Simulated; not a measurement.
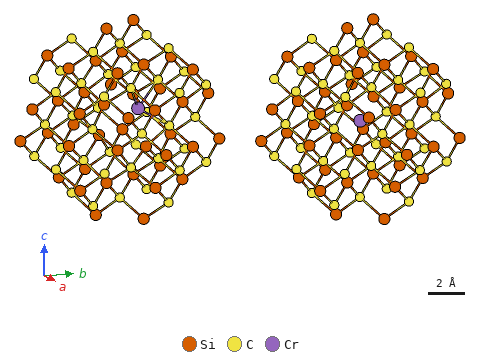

Two geometries of a defect cell of composition Si₃₂C₃₁Cr (cell charge −1), drawn at one scale. One is the start of a relaxation, the other its converged end. The picture is a ball-and-stick view of the atoms within 5.8 Å of the atom that moves most (axes of the cell of the calculation (origin shifted)), seen slightly off an axis.

Theory: DFT, PBEsol, PAW, plane waves. (plane-wave cutoff 420 eV; k-point mesh 1 × 1 × 1; mesh shifted by (0.25, 0.25, 0.25); collinear spin; atoms relaxed in a fixed cell; force threshold 0.03 eV/Å; at most 80 steps)

Which geometry has the lower energy?

Answer. The left one is the relaxed one. The Cr atom moves most: 1.35 Å along [1 1 1]. By element the largest moves are Cr 1.35 Å, Si 0.29 Å, C 0.11 Å. The lattice vectors keep their values. Near-neighbour distances that change, for instance: Cr–Si 1.889 → 2.998 Å, C–Cr 3.112 → 2.141 Å, C–Cr 3.100 → 2.151 Å, C–Cr 3.114 → 2.203 Å. New bonds form, among them: C–Cr (3.10 → 2.15 Å), C–Cr (3.11 → 2.14 Å), C–Cr (3.11 → 2.20 Å). Bond angles that change, for instance: C–Si–C 107.7° → 118.8°, Si–C–Si 111.8° → 102.6°, C–Si–C 111.6° → 103.7°. After 17 geometry steps the energy has fallen by 7.224 eV per cell of the calculation. Largest force component: 6.2 eV/Å at the start, 0.022 eV/Å at the end. The run took 2.7 min on 7 threads of Arm Neoverse-V2, peak memory 1.9 GiB.

Limits of the set-up: the cell is charged, on a uniform background, and energies carry no finite-size correction.
